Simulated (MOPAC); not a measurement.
# CH8N2Si (SMILES C[SiH](N)N): PM6

Aim: the adiabatic ionisation energy of CH8N2Si at PM6, from 2 runs. 

The calculation is run with MOPAC 23.2.5.

6 further runs of the same task are left out: 6 set aside as unsound or not needed.

## (1) The system as given

The species is CH8N2Si (12 atoms), meant as a singlet with charge 0. SMILES: `C[SiH](N)N`. All atoms were displaced at random from a relaxed shape. The run starts from this shape.

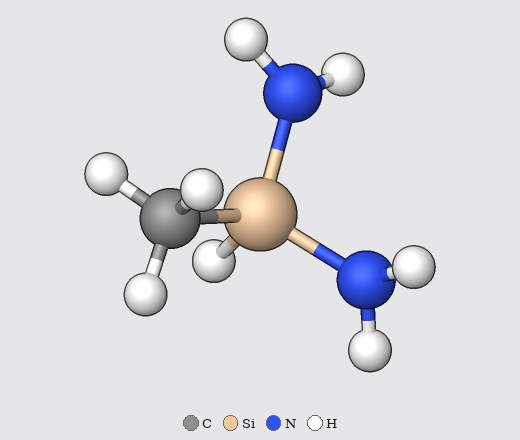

The structure, seen from a chosen angle (carbon grey, silicon light orange, nitrogen blue, hydrogen white).

## (2) A geometry optimisation at PM6

Input file job.mop:

```
PM6 CYCLES=300 GNORM=0.05 EF GRADIENTS MULLIK DISP AUX(PRECISION=6) THREADS=1
PM6 optimise

C     -0.810248     1.246169    -0.460489
Si    -0.134888    -0.283696     0.334903
N      1.350750    -0.143478     1.172785
N      0.111678    -1.395057    -0.953981
H     -0.110515     1.653877    -1.217399
H     -0.983354     2.043337     0.288050
H     -1.740585     1.059430    -0.979800
H     -1.096314    -0.703888     1.410127
H      2.198768     0.139885     0.726753
H      1.352710     0.067161     2.168737
H     -0.470232    -1.403106    -1.754948
H      0.488398    -2.318606    -0.729595
```

Command:

```sh
$ mopac job.mop
```

job.out:

```text
MOPAC v23.2.5
PM6 CALCULATION RESULTS
[...]
 *  GNORM      - EXIT WHEN GRADIENT NORM DROPS BELOW 0.050
[...]
           Empirical Formula: C H8 N2 Si  =    12 atoms
      MOLECULAR POINT GROUP   :   C1
[...]
 CYCLE:     1 TIME:   0.004 TIME LEFT:  2.00D  GRAD.:    49.128 HEAT: -41.89083
[...]
 CYCLE:   116 TIME:   0.004 TIME LEFT:  2.00D  GRAD.:     0.043 HEAT: -46.57895
[...]
     SCF FIELD WAS ACHIEVED
[...]
                              SUM =        -46.57895 KCAL/MOL = FINAL HEAT OF FORMATION
          TOTAL ENERGY            =       -665.51412 EV
          ELECTRONIC ENERGY       =      -2259.22731 EV
          CORE-CORE REPULSION     =       1593.71319 EV
          COSMO AREA              =        117.53 SQUARE ANGSTROMS
          COSMO VOLUME            =        105.64 CUBIC ANGSTROMS
          GRADIENT NORM           =          0.04288          =       0.01238 PER ATOM
          IONIZATION POTENTIAL    =          9.280944 EV
          HOMO LUMO ENERGIES (EV) =         -9.281  1.300
          NO. OF FILLED LEVELS    =         13
          MOLECULAR WEIGHT        =         76.1731         POINT GROUP:  Cs
[...]
                             CARTESIAN COORDINATES
   1    C       -0.734885700     1.262668331    -0.461953611
   2   Si       -0.117677608    -0.307067243     0.312863158
   3    N        1.311842197     0.050797414     1.190383882
   4    N       -0.051921216    -1.522562076    -0.895352631
   5    H       -0.068344147     1.680834613    -1.225170639
   6    H       -0.879300074     2.026535344     0.320138437
   7    H       -1.715135726     1.076076606    -0.931737980
   8    H       -1.035431415    -0.836047753     1.305783623
   9    H        1.903876934     0.849581089     1.030406387
  10    H        1.755238026    -0.579993439     1.839680865
  11    H        0.040036769    -1.353000394    -1.883585651
  12    H        0.041846436    -2.508392012    -0.706355187
[...]
              NET ATOMIC CHARGES AND DIPOLE CONTRIBUTIONS
  ATOM NO.   TYPE          CHARGE      No. of ELECS.   s-Pop       p-Pop       d-Pop
    1          C          -0.693145        4.6931     1.07686     3.61628
    2         Si           0.285382        3.7146     1.05964     1.48797     1.16700
    3          N          -0.554301        5.5543     1.47266     4.08164
    4          N          -0.554197        5.5542     1.47264     4.08156
    5          H           0.170786        0.8292     0.82921
    6          H           0.182566        0.8174     0.81743
    7          H           0.183115        0.8169     0.81688
    8          H           0.042104        0.9579     0.95790
    9          H           0.233995        0.7660     0.76601
   10          H           0.234800        0.7652     0.76520
   11          H           0.233563        0.7664     0.76644
   12          H           0.235330        0.7647     0.76467
 DIPOLE           X         Y         Z       TOTAL
 POINT-CHG.     0.597    -0.826     0.223     1.044
 HYBRID         1.194     0.292    -0.994     1.581
 SUM            1.792    -0.534    -0.772     2.023
[...]
 * JOB ENDED NORMALLY *
[...]
```

Wall time 0.32 s (1 thread of Arm Neoverse V1, shared host).

Step by step:

```tsv
step	energy from the first frame kept (eV)	largest force (eV/Å)
0	0.0000	1.0832
5	-0.1594	0.7485
10	-0.1836	0.1421
15	-0.1873	0.0613
20	-0.1913	0.0707
25	-0.1944	0.0457
30	-0.1980	0.0469
35	-0.2005	0.0280
40	-0.2018	0.0328
45	-0.2026	0.0225
50	-0.2029	0.0251
55	-0.2030	0.0100
60	-0.2031	0.0099
65	-0.2031	0.0022
70	-0.2031	0.0044
75	-0.2031	0.0055
80	-0.2032	0.0189
85	-0.2032	0.0185
90	-0.2032	0.0026
95	-0.2032	0.0216
100	-0.2032	0.0244
105	-0.2033	0.0070
110	-0.2033	0.0056
115	-0.2033	0.0010
```

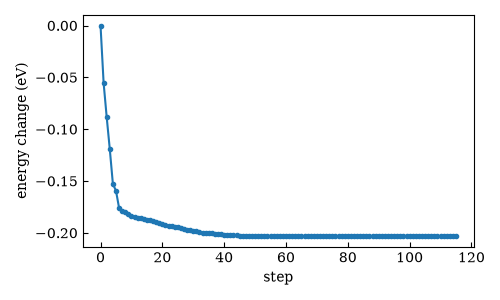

Energy along the run.

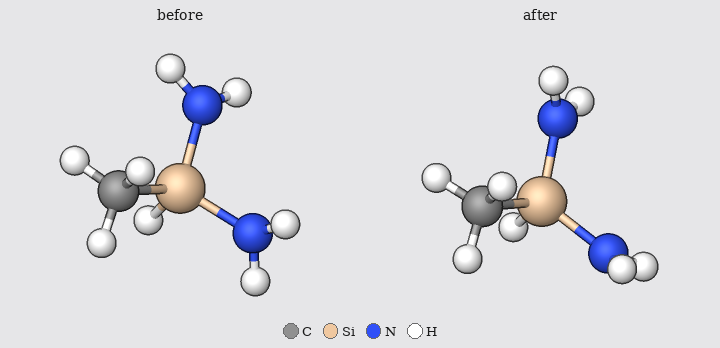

Before and after, at one scale.

After the run. Bond lengths: C1–Si2 1.856 Å, Si2–N3 1.715 Å, Si2–N4 1.715 Å, C1–H5 1.096 Å, C1–H6 1.103 Å, C1–H7 1.103 Å, Si2–H8 1.452 Å, N3–H9 1.007 Å, N3–H10 1.008 Å, N4–H11 1.007 Å, N4–H12 1.008 Å. Some angles: C1–Si2–N3 108.3°, C1–Si2–N4 108.5°, N3–Si2–N4 118.4°, C1–Si2–H8 112.5°, N3–Si2–H8 104.7°, N4–Si2–H8 104.3°, Si2–C1–H5 114.3°, Si2–C1–H6 109.5°, Si2–C1–H7 109.3°, Si2–N3–H9 125.0°.

## (3) The doublet cation: a structure relaxation at PM6

Input file input.mop:

```
PM6 CHARGE=1 UHF DOUBLET CYCLES=300 GNORM=0.05 DISP AUX(PRECISION=6) THREADS=1
PM6 optimise

C -0.734886 1 1.262668 1 -0.461954 1
Si -0.117678 1 -0.307067 1 0.312863 1
N 1.311842 1 0.050797 1 1.190384 1
N -0.051921 1 -1.522562 1 -0.895353 1
H -0.068344 1 1.680835 1 -1.225171 1
H -0.879300 1 2.026535 1 0.320138 1
H -1.715136 1 1.076077 1 -0.931738 1
H -1.035431 1 -0.836048 1 1.305784 1
H 1.903877 1 0.849581 1 1.030406 1
H 1.755238 1 -0.579993 1 1.839681 1
H 0.040037 1 -1.353000 1 -1.883586 1
H 0.041846 1 -2.508392 1 -0.706355 1
```

Command:

```sh
$ mopac input.mop
```

input.out:

```text
MOPAC v23.2.5
PM6 CALCULATION RESULTS
[...]
 *  GNORM      - EXIT WHEN GRADIENT NORM DROPS BELOW 0.050
[...]
           Empirical Formula: C H8 N2 Si  =    12 atoms
      MOLECULAR POINT GROUP   :   Cs
[...]
 CYCLE:     1 TIME:   0.016 TIME LEFT:  2.00D  GRAD.:   120.002 HEAT:  156.0159
[...]
 CYCLE:   119 TIME:   0.004 TIME LEFT:  2.00D  GRAD.:     0.040 HEAT:  142.5499
[...]
     SCF FIELD WAS ACHIEVED
[...]
                              SUM =        142.54989 KCAL/MOL = FINAL HEAT OF FORMATION
          TOTAL ENERGY            =       -657.31272 EV
          ELECTRONIC ENERGY       =      -2232.74449 EV
          CORE-CORE REPULSION     =       1575.43177 EV
          COSMO AREA              =        119.38 SQUARE ANGSTROMS
          COSMO VOLUME            =        107.16 CUBIC ANGSTROMS
          GRADIENT NORM           =          0.04025          =       0.01162 PER ATOM
          IONIZATION POTENTIAL    =         14.812819 EV
          ALPHA SOMO LUMO (EV)    =        -14.820 -4.095
          BETA  SOMO LUMO (EV)    =        -14.813 -6.941
          NO. OF ALPHA ELECTRONS  =         13
          NO. OF BETA  ELECTRONS  =         12
          MOLECULAR WEIGHT        =         76.1731         POINT GROUP:  C1
[...]
                             CARTESIAN COORDINATES
   1    C       -0.693670160     1.294223752    -0.462348418
   2   Si       -0.226420881    -0.315182166     0.239907751
   3    N        1.363927387     0.067838664     1.167374771
   4    N       -0.032088824    -1.592683965    -0.856328576
   5    H       -0.007365750     1.744370263    -1.201918356
   6    H       -0.883302582     2.071837959     0.305962607
   7    H       -1.662771645     1.182098563    -1.006855257
   8    H       -0.880015071    -0.766691411     1.464572655
   9    H        1.456124265     0.874750559     1.782855846
  10    H        2.189593388    -0.521648817     1.214234564
  11    H        0.134001442    -1.515911386    -1.857654730
  12    H       -0.139827633    -2.581429914    -0.625265470
[...]
              NET ATOMIC CHARGES AND DIPOLE CONTRIBUTIONS
  ATOM NO.   TYPE          CHARGE      No. of ELECS.   s-Pop       p-Pop       d-Pop
    1          C          -0.778434        4.7784     1.08584     3.69260
    2         Si           0.682609        3.3174     1.03822     1.38039     0.89878
    3          N          -0.098344        5.0983     1.53204     3.56631
    4          N          -0.572013        5.5720     1.47421     4.09780
    5          H           0.217451        0.7825     0.78255
    6          H           0.219695        0.7803     0.78031
    7          H           0.233683        0.7663     0.76632
    8          H           0.040191        0.9598     0.95981
    9          H           0.259091        0.7409     0.74091
   10          H           0.254203        0.7458     0.74580
   11          H           0.268267        0.7317     0.73173
   12          H           0.273599        0.7264     0.72640
 DIPOLE           X         Y         Z       TOTAL
 POINT-CHG.     2.531    -0.342     2.668     3.693
 HYBRID         0.712     0.375    -0.776     1.118
 SUM            3.243     0.033     1.892     3.755
[...]
                    (S**2)  =    0.761980
[...]
 * JOB ENDED NORMALLY *
[...]
```

Run time: 0.5 s. Hardware: 1 thread of Arm Neoverse V1, shared host.

The path in brief:

```tsv
step	energy from the first frame kept (eV)	largest force (eV/Å)
0	0.0000	4.2666
5	-0.4962	0.6946
10	-0.5173	0.1209
15	-0.5309	0.0645
20	-0.5367	0.0613
25	-0.5417	0.0457
30	-0.5488	0.1959
35	-0.5589	0.1148
40	-0.5688	0.0655
45	-0.5766	0.0656
50	-0.5813	0.0493
55	-0.5831	0.0176
60	-0.5835	0.0089
65	-0.5836	0.0188
70	-0.5837	0.0056
75	-0.5838	0.0046
80	-0.5838	0.0085
85	-0.5839	0.0039
90	-0.5839	0.0035
95	-0.5839	0.0021
100	-0.5838	0.0642
105	-0.5838	0.0267
110	-0.5839	0.0030
115	-0.5839	0.0037
118	-0.5839	0.0009
```

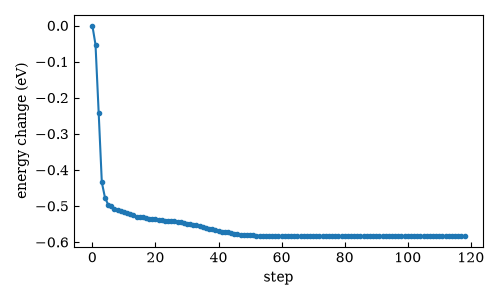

Energy along the run.

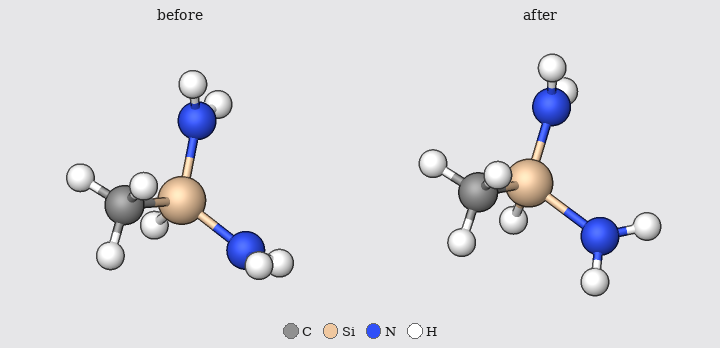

Before and after, at one scale.

After the run. Bond lengths: C1–Si2 1.817 Å, Si2–N3 1.880 Å, Si2–N4 1.695 Å, C1–H5 1.105 Å, C1–H6 1.109 Å, C1–H7 1.117 Å, Si2–H8 1.460 Å, N3–H9 1.019 Å, N3–H10 1.016 Å, N4–H11 1.018 Å, N4–H12 1.021 Å. Some angles: C1–Si2–N3 103.2°, C1–Si2–N4 116.6°, N3–Si2–N4 112.1°, C1–Si2–H8 118.9°, N3–Si2–H8 91.6°, N4–Si2–H8 111.2°, Si2–C1–H5 117.4°, Si2–C1–H6 113.4°, Si2–C1–H7 108.8°, Si2–N3–H9 122.4°.

## (4) Outcome

Level: PM6.

| quantity | value |
| --- | --- |
| run 1, PM6: total energy at the end | -24.45719 Eh |
| run 1, PM6: dipole moment | 2.02 D |
| run 1, PM6: HOMO energy | -9.28 eV |
| run 1, PM6: LUMO energy | 1.30 eV |
| run 1, PM6: HOMO–LUMO gap | 10.58 eV |
| run 1, PM6: heat of formation | -46.6 kcal/mol |
| doublet cation: total energy at the end | -24.15580 Eh |
| doublet cation: HOMO energy (over α and β) | -14.81 eV |
| doublet cation: LUMO energy (over α and β) | -6.94 eV |
| doublet cation: heat of formation | 142.5 kcal/mol |
| doublet cation: ⟨S²⟩ | 0.762 |
| adiabatic ionisation energy (to the doublet cation, no zero-point term) | 8.201 eV |

**Reading.** The adiabatic ionisation energy (to the doublet cation, no zero-point term) is 8.20 eV (189 kcal/mol). The optimisation (run 1, PM6) took 115 steps and changed the energy by -0.203 eV. Mulliken charges (run 1, PM6) run from -0.91 on C1 to +0.72 on Si2. The optimisation (doublet cation) took 118 steps and changed the energy by -0.584 eV.
